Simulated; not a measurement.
# C2H2FMg+: an energy map over bond length C1–C2 and bond length C2–Mg3

Aim: map the energy of C₂H₂FMg, SMILES C=[C+][Mg][F], charge +1 over two coordinates, and find its wells, ridges and stiffness.

Computed with an electronic-structure code. Level: RKS PBE0-D4/def2-TZVP.

### 1 Starting geometry

SMILES `C=[C+][Mg][F]`, 6 atoms, charge 1, spin multiplicity 1.

Atoms are counted from 1 here; the program's logs count them from 0.

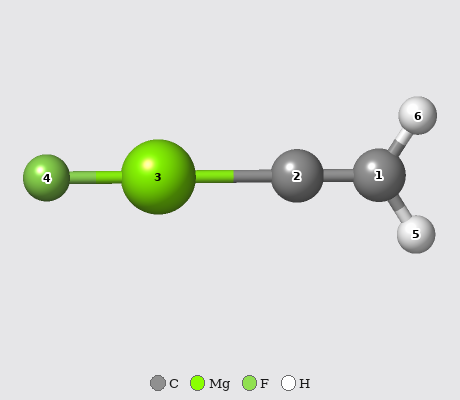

Start geometry, drawn with colours as in the key; atoms are numbered from 1 in the order of the file.

As a file:

| atom | x (Å) | y (Å) | z (Å) |
| --- | --- | --- | --- |
| C1 | -0.61311 | 1.31550 | -0.16977 |
| C2 | -0.07426 | 0.16042 | -0.02010 |
| Mg3 | 0.83937 | -1.79957 | 0.23301 |
| F4 | 1.57379 | -3.37627 | 0.43660 |
| H5 | -1.18627 | 1.58739 | -1.09041 |
| H6 | -0.53951 | 2.11253 | 0.61067 |

This geometry comes from a loose relaxation at PBE in a small basis, which is not shown.

### 2 Geometry optimisation

File input.yaml:

```yaml
crystal:
  periodic: [false, false, false]
  atoms:
    - { symbol: C, position_ang: [-0.613112, 1.315499, -0.169766] }
    - { symbol: C, position_ang: [-0.074256, 0.160417, -0.020099] }
    - { symbol: Mg, position_ang: [0.839365, -1.799567, 0.233012] }
    - { symbol: F, position_ang: [1.573791, -3.376271, 0.436601] }
    - { symbol: H, position_ang: [-1.186272, 1.58739, -1.090409] }
    - { symbol: H, position_ang: [-0.539507, 2.112532, 0.610671] }
total_charge: 1
basis:
  gaussian: { orbitals: def2-TZVP }
hamiltonian:
  xc: pbe0
  dispersion: d4
output:
  forces: true
relax:
  f_tol: 0.003
  max_steps: 120
```

Launch:

```
> dft run input.yaml --threads 1 --pin off --max-ram 2560MiB --backend cpu --events-out ev --progress --plain --runs-dir out
```

Standard output, shortened:

```text
Warning: RAYON_NUM_THREADS=1 ignored (pool sized by the plan → 1); use --threads N
[...]
Functional definition: PBE0
[...]
892 factors; their error is unknown
[...]
mean field -10253.06243506 eV, -376.7930947132 hartree, gradient 5.1e-5 eV, S^2 0.000000; 0 other end points of the search recorded, 0 dependent functions left out
[...]
reference -10253.06247011 eV, -376.7930960013 hartree; 17, 17 occupied and 120, 120 virtual orbitals, 892 factors
relax step   1: F+E_penalty+E_count = -10253.11654281 eV  Δ(F+E_penalty+E_count) = +0.000e0 eV  max|allowed force component| = 1.063e0 eV/Å  Δτ_max = 0.0000 Å  (28 SCF iters, accepted)
[...]
relax step   6: F+E_penalty+E_count = -10253.15549440 eV  Δ(F+E_penalty+E_count) = -1.170e-5 eV  max|allowed force component| = 1.290e-2 eV/Å  Δτ_max = 0.0037 Å  (35 SCF iters, accepted)
[...]
relax step   7: F+E_penalty+E_count = -10253.15552082 eV  Δ(F+E_penalty+E_count) = -2.642e-5 eV  max|allowed force component| = 1.297e-3 eV/Å  Δτ_max = 0.0017 Å  (35 SCF iters, accepted)
892 factors; their error is unknown
[...]
mean field -10253.10105393 eV, -376.7945139306 hartree, gradient 7.2e-6 eV, S^2 0.000000; 1 other end points of the search recorded, 0 dependent functions left out
[...]
reference -10253.10108905 eV, -376.7945152209 hartree; 17, 17 occupied and 120, 120 virtual orbitals, 892 factors
Total energy: -10253.15555593 eV, -376.7965168421 hartree
Atom 0 at    -0.609173     1.306776    -0.168689 Å, force     0.000252     0.000164    -0.000868 eV/Å
Atom 1 at    -0.077606     0.166881    -0.020943 Å, force     0.000547    -0.000728     0.000331 eV/Å
Atom 2 at     0.833211    -1.786435     0.231324 Å, force    -0.000827     0.001297    -0.000059 eV/Å
Atom 3 at     1.553105    -3.331570     0.430875 Å, force     0.000099    -0.000050    -0.000023 eV/Å
Atom 4 at    -1.169772     1.562574    -1.077758 Å, force    -0.000295    -0.000397    -0.000251 eV/Å
Atom 5 at    -0.529757     2.081774     0.605201 Å, force     0.000224    -0.000284     0.000870 eV/Å
Dipole moment:    -0.774439     1.661963    -0.215001 e Å
```

Wall time 33 s (1 thread of Arm Neoverse V1, shared host); peak memory 0.22 GiB.

Step by step: (the energy doesn't fall at every step)

| step | energy from step 1 (eV) | largest force component (eV/Å) |
| --- | --- | --- |
| 1 | 0.0000 | 1.0635 |
| 2 | -0.0328 | 0.4183 |
| 3 | -0.0389 | 0.0427 |
| 4 | -0.0257 | 0.3465 |
| 5 | -0.0389 | 0.0236 |
| 6 | -0.0390 | 0.0129 |
| 7 | -0.0390 | 0.0013 |

Close pairs (by a distance rule), those that changed most:

| bond | before (Å) | after (Å) | change (Å) |
| --- | --- | --- | --- |
| Mg3–F4 | 1.751 | 1.716 | -0.035 |
| C1–H6 | 1.118 | 1.098 | -0.020 |
| C1–H5 | 1.118 | 1.098 | -0.020 |
| C1–C2 | 1.283 | 1.266 | -0.017 |
| C2–Mg3 | 2.177 | 2.170 | -0.007 |

### 3 Plan of the scan

- bond length C1–C2: 13 values from 1.038 to 1.900 Å
- bond length C2–Mg3: 13 values from 1.866 to 3.038 Å

Nothing else is relaxed (all other coordinates rigid). Energies count from the relaxed molecule at the same level. Points are written as (first, second).

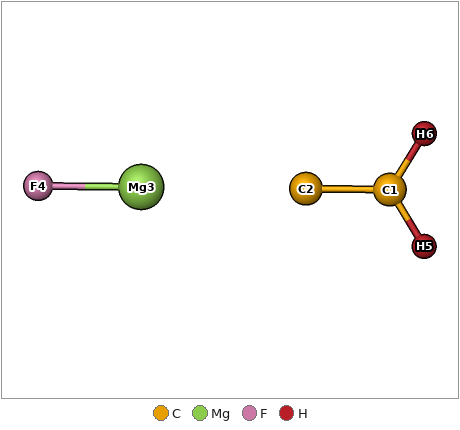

The geometry at (1.397 Å, 2.745 Å).

Below, 3 of the grid's runs; all are launched alike.

### 4 Point (1.254 Å, 2.159 Å)

File input.yaml:

```yaml
crystal:
  periodic: [false, false, false]
  atoms:
    - { symbol: C, position_ang: [-0.609173, 1.306776, -0.168689] }
    - { symbol: C, position_ang: [-0.082808, 0.178037, -0.022389] }
    - { symbol: Mg, position_ang: [0.823413, -1.765426, 0.228605] }
    - { symbol: F, position_ang: [1.543308, -3.31056, 0.428156] }
    - { symbol: H, position_ang: [-1.169772, 1.562574, -1.077758] }
    - { symbol: H, position_ang: [-0.529757, 2.081774, 0.605201] }
total_charge: 1
basis:
  gaussian: { orbitals: def2-TZVP }
hamiltonian:
  xc: pbe0
  dispersion: d4
output:
  forces: true
```

Launch:

```
> dft run input.yaml --threads 1 --pin off --max-ram 2560MiB --backend cpu --events-out ev --progress --plain --runs-dir out
```

Standard output, shortened:

```text
Warning: RAYON_NUM_THREADS=1 ignored (pool sized by the plan → 1); use --threads N
[...]
[... 1 set-up line as earlier in the session ...]
[...]
892 factors; their error is unknown
[...]
mean field -10253.09469332 eV, -376.7942801824 hartree, gradient 4.9e-5 eV, S^2 0.000000; 0 other end points of the search recorded, 0 dependent functions left out
[...]
reference -10253.09472837 eV, -376.7942814705 hartree; 17, 17 occupied and 120, 120 virtual orbitals, 892 factors
Total energy: -10253.14934793 eV, -376.7962887023 hartree
Atom 0 at    -0.609173     1.306776    -0.168689 Å, force    -0.380071     0.816041    -0.106321 eV/Å
Atom 1 at    -0.082808     0.178037    -0.022389 Å, force     0.363576    -0.779335     0.101155 eV/Å
Atom 2 at     0.823413    -1.765426     0.228605 Å, force     0.031403    -0.067816     0.008876 eV/Å
Atom 3 at     1.543308    -3.310560     0.428156 Å, force     0.001913    -0.003946     0.000479 eV/Å
Atom 4 at    -1.169772     1.562574    -1.077758 Å, force    -0.008669     0.017425    -0.002689 eV/Å
Atom 5 at    -0.529757     2.081774     0.605201 Å, force    -0.008153     0.017631    -0.001500 eV/Å
Dipole moment:    -0.777993     1.669578    -0.215994 e Å
```

Wall time 3.6 s (1 thread of Arm Neoverse V1, shared host); peak memory 0.21 GiB.

Energy on the map's scale: 0.6 kJ/mol.

### 5 The run at (1.397 Å, 2.745 Å)

File input.yaml:

```yaml
crystal:
  periodic: [false, false, false]
  atoms:
    - { symbol: C, position_ang: [-0.609173, 1.306776, -0.168689] }
    - { symbol: C, position_ang: [-0.022784, 0.049321, -0.005705] }
    - { symbol: Mg, position_ang: [1.129406, -2.42164, 0.313414] }
    - { symbol: F, position_ang: [1.849301, -3.966774, 0.512965] }
    - { symbol: H, position_ang: [-1.169772, 1.562574, -1.077758] }
    - { symbol: H, position_ang: [-0.529757, 2.081774, 0.605201] }
total_charge: 1
basis:
  gaussian: { orbitals: def2-TZVP }
hamiltonian:
  xc: pbe0
  dispersion: d4
output:
  forces: true
```

Launch:

```
> dft run input.yaml --threads 1 --pin off --max-ram 2560MiB --backend cpu --events-out ev --progress --plain --runs-dir out
```

Standard output, shortened:

```text
Warning: RAYON_NUM_THREADS=1 ignored (pool sized by the plan → 1); use --threads N
[...]
[... 1 set-up line as earlier in the session ...]
[...]
892 factors; their error is unknown
[...]
mean field -10252.02554028 eV, -376.7549895327 hartree, gradient 6.5e-5 eV, S^2 0.000000; 0 other end points of the search recorded, 0 dependent functions left out
[...]
reference -10252.02557792 eV, -376.7549909161 hartree; 17, 17 occupied and 120, 120 virtual orbitals, 892 factors
Total energy: -10252.09165246 eV, -376.7574191106 hartree
Atom 0 at    -0.609173     1.306776    -0.168689 Å, force     2.450854    -5.257883     0.677768 eV/Å
Atom 1 at    -0.022784     0.049321    -0.005705 Å, force    -2.080146     4.461928    -0.577656 eV/Å
Atom 2 at     1.129406    -2.421640     0.313414 Å, force    -0.525792     1.127157    -0.145534 eV/Å
Atom 3 at     1.849301    -3.966774     0.512965 Å, force    -0.060792     0.130608    -0.016884 eV/Å
Atom 4 at    -1.169772     1.562574    -1.077758 Å, force     0.124186    -0.217148     0.074336 eV/Å
Atom 5 at    -0.529757     2.081774     0.605201 Å, force     0.091690    -0.244663    -0.012030 eV/Å
Dipole moment:    -0.625478     1.342591    -0.173630 e Å
```

Run time: 3.3 s. Hardware: 1 thread of Arm Neoverse V1, shared host; peak memory 0.2 GiB.

On the map this point reads 103 kJ/mol.

### 6 Point (1.469 Å, 2.745 Å)

File input.yaml:

```yaml
crystal:
  periodic: [false, false, false]
  atoms:
    - { symbol: C, position_ang: [-0.609173, 1.306776, -0.168689] }
    - { symbol: C, position_ang: [0.007438, -0.015487, 0.002695] }
    - { symbol: Mg, position_ang: [1.159628, -2.486448, 0.321814] }
    - { symbol: F, position_ang: [1.879522, -4.031582, 0.521365] }
    - { symbol: H, position_ang: [-1.169772, 1.562574, -1.077758] }
    - { symbol: H, position_ang: [-0.529757, 2.081774, 0.605201] }
total_charge: 1
basis:
  gaussian: { orbitals: def2-TZVP }
hamiltonian:
  xc: pbe0
  dispersion: d4
output:
  forces: true
```

Launch:

```
> dft run input.yaml --threads 1 --pin off --max-ram 2560MiB --backend cpu --events-out ev --progress --plain --runs-dir out
```

Standard output, shortened:

```text
Warning: RAYON_NUM_THREADS=1 ignored (pool sized by the plan → 1); use --threads N
[...]
[... 1 set-up line as earlier in the session ...]
[...]
892 factors; their error is unknown
[...]
mean field -10251.49947363 eV, -376.7356569399 hartree, gradient 9.0e-6 eV, S^2 0.000000; 0 other end points of the search recorded, 0 dependent functions left out
[...]
reference -10251.49951132 eV, -376.7356583251 hartree; 17, 17 occupied and 120, 120 virtual orbitals, 892 factors
Total energy: -10251.56484998 eV, -376.7380594766 hartree
Atom 0 at    -0.609173     1.306776    -0.168689 Å, force     3.107812    -6.667943     0.859284 eV/Å
Atom 1 at     0.007438    -0.015487     0.002695 Å, force    -2.832624     6.075921    -0.786471 eV/Å
Atom 2 at     1.159628    -2.486448     0.321814 Å, force    -0.511058     1.095565    -0.141467 eV/Å
Atom 3 at     1.879522    -4.031582     0.521365 Å, force    -0.062684     0.134667    -0.017406 eV/Å
Atom 4 at    -1.169772     1.562574    -1.077758 Å, force     0.163839    -0.306550     0.081911 eV/Å
Atom 5 at    -0.529757     2.081774     0.605201 Å, force     0.134715    -0.331660     0.004149 eV/Å
Dipole moment:    -0.617796     1.326132    -0.171481 e Å
```

Run time: 4.5 s. Hardware: 1 thread of Arm Neoverse V1, shared host; peak memory 0.21 GiB.

Energy on the map's scale: 153 kJ/mol.

### 7 Energy over the grid

169 points were computed. Energies in kJ/mol, from the relaxed molecule at the same level:

```
bond length C2–Mg3 (Å) ↓, bond length C1–C2 (Å) →  1.038  1.110  1.182  1.254  1.325  1.397  1.469  1.541  1.613  1.684  1.756  1.828  1.900
                                            3.038    412    226    132    100    107    141    191    250    314    379    443    507    567
                                            2.940    398    212    119     87     95    129    179    238    303    367    432    496    556
                                            2.843    383    198    105     73     81    116    166    226    291    355    421    484    545
                                            2.745    368    184     91     59     68    103    153    214    278    343    409    472    533
                                            2.647    353    169     77     46     55     90    141    201    266    331    397    461    522
                                            2.550    339    156     63     33     42     77    129    189    254    320    386    450    511
                                            2.452    326    143     51     21     30     66    117    178    244    309    375    439    501
                                            2.354    315    132     40     10     20     56    108    169    234    300    366    431    492
                                            2.257    306    124     33      3     13     49    101    162    228    294    360    425    486
                                            2.159    303    121     30      1     11     47     99    161    226    292    359    423    485
                                            2.061    307    125     35      6     16     52    105    166    232    298    364    429    491
                                            1.964    323    141     51     21     32     68    121    182    248    314    380    445    506
                                            1.866    354    172     82     53     64    100    153    214    279    345    411    476    537
```

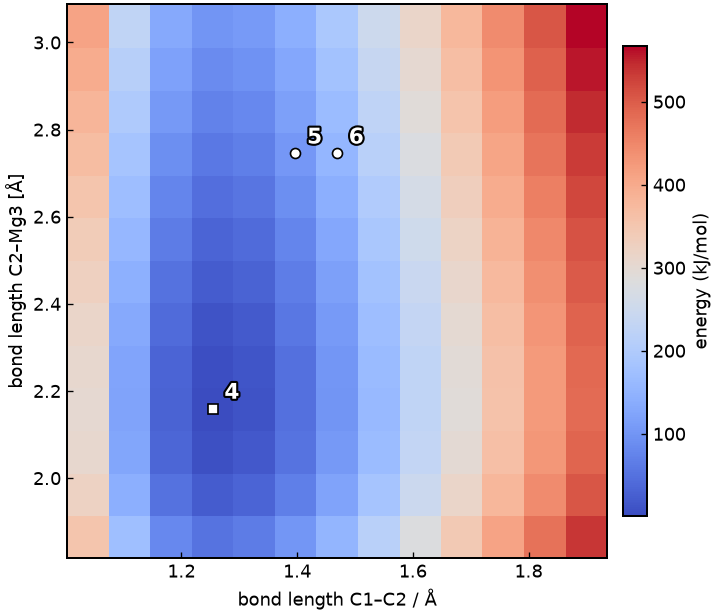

The map; numbers mark the steps of this session that print a point's run. Drawn: one coloured cell a grid point.

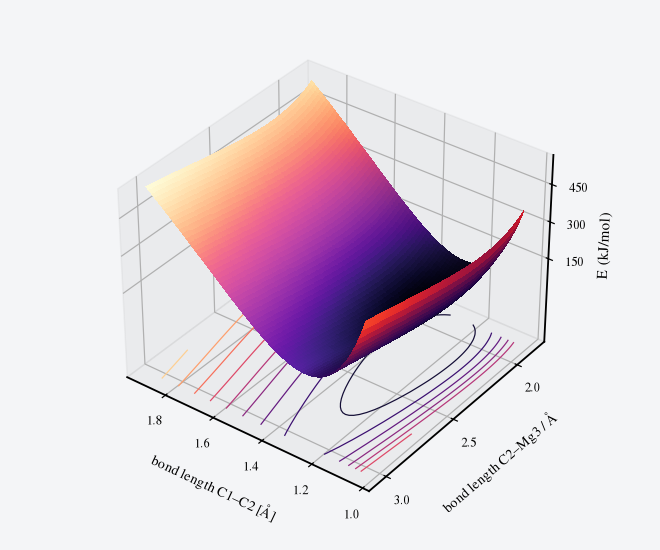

The same map in relief. In the figure: a relief with its contours projected below. Between grid points the surface is interpolated.

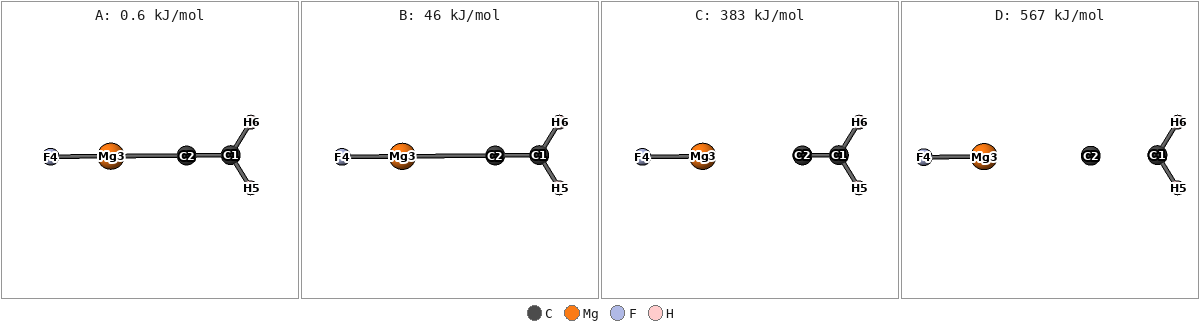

Structures on the grid, at one scale: A at (1.254 Å, 2.159 Å); B at (1.254 Å, 2.647 Å); C at (1.038 Å, 2.843 Å); D at (1.900 Å, 3.038 Å).

On the same grid, largest force on an atom (eV/Å):

| bond length C2–Mg3 (Å) ↓, bond length C1–C2 (Å) → | 1.038 | 1.110 | 1.182 | 1.254 | 1.325 | 1.397 | 1.469 | 1.541 | 1.613 | 1.684 | 1.756 | 1.828 | 1.900 |
| --- | --- | --- | --- | --- | --- | --- | --- | --- | --- | --- | --- | --- | --- |
| 3.038 | 36.7 | 20.7 | 9.9 | 2.7 | 2.9 | 5.7 | 7.3 | 8.1 | 8.3 | 8.3 | 8.1 | 7.8 | 7.4 |
| 2.940 | 36.7 | 20.7 | 9.9 | 2.7 | 3.0 | 5.7 | 7.3 | 8.1 | 8.3 | 8.2 | 8.1 | 7.7 | 7.3 |
| 2.843 | 36.6 | 20.7 | 9.9 | 2.7 | 3.0 | 5.8 | 7.4 | 8.1 | 8.4 | 8.3 | 8.0 | 7.7 | 7.3 |
| 2.745 | 36.6 | 20.6 | 9.9 | 2.7 | 3.1 | 5.8 | 7.4 | 8.2 | 8.4 | 8.3 | 8.0 | 7.7 | 7.3 |
| 2.647 | 36.5 | 20.5 | 9.8 | 2.6 | 3.1 | 5.9 | 7.5 | 8.2 | 8.4 | 8.3 | 8.1 | 7.8 | 7.4 |
| 2.550 | 36.3 | 20.4 | 9.6 | 2.4 | 3.2 | 6.0 | 7.5 | 8.2 | 8.5 | 8.4 | 8.2 | 7.9 | 7.5 |
| 2.452 | 36.1 | 20.2 | 9.4 | 2.3 | 3.3 | 6.0 | 7.6 | 8.3 | 8.5 | 8.5 | 8.4 | 8.0 | 7.6 |
| 2.354 | 35.8 | 19.9 | 9.1 | 2.0 | 3.3 | 6.1 | 7.6 | 8.3 | 8.7 | 8.8 | 8.6 | 8.3 | 7.8 |
| 2.257 | 35.4 | 19.4 | 8.7 | 1.5 | 3.4 | 6.1 | 7.8 | 8.7 | 9.1 | 9.2 | 9.0 | 8.7 | 8.2 |
| 2.159 | 34.7 | 18.8 | 8.0 | 0.9 | 3.7 | 6.7 | 8.4 | 9.4 | 9.8 | 9.8 | 9.6 | 9.3 | 8.8 |
| 2.061 | 34.0 | 18.3 | 7.8 | 1.0 | 4.7 | 7.6 | 9.4 | 10.3 | 10.7 | 10.7 | 10.5 | 10.2 | 9.7 |
| 1.964 | 33.9 | 18.2 | 7.7 | 2.4 | 6.1 | 9.0 | 10.7 | 11.7 | 12.0 | 12.0 | 11.8 | 11.5 | 11.0 |
| 1.866 | 33.9 | 18.1 | 7.6 | 4.3 | 8.1 | 11.0 | 12.7 | 13.6 | 13.9 | 13.9 | 13.7 | 13.3 | 12.8 |

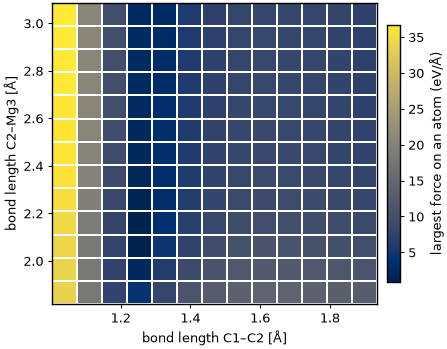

The largest force on an atom over the grid. The picture shows one coloured cell a grid point.

### 8 Outcome

| quantity | value |
| --- | --- |
| lowest point | (1.254 Å, 2.159 Å), 0.6 kJ/mol |
| highest computed point | (1.900 Å, 3.038 Å), 566 kJ/mol above the lowest |
| largest force on an atom (eV/Å) | 0.9 at (1.254 Å, 2.159 Å) to 36.7 at (1.038 Å, 3.038 Å); 0.9 at the lowest point |
| time for the whole task | 11 min on 1 thread, shared host |

What this shows: The lowest computed point is at (1.254 Å, 2.159 Å), 0.6 kJ/mol from the relaxed molecule at the same level. No other kind of well shows on this grid. The highest computed point, (1.900 Å, 3.038 Å), lies 566 kJ/mol above the lowest. Round the minimum the two coordinates are nearly uncoupled.
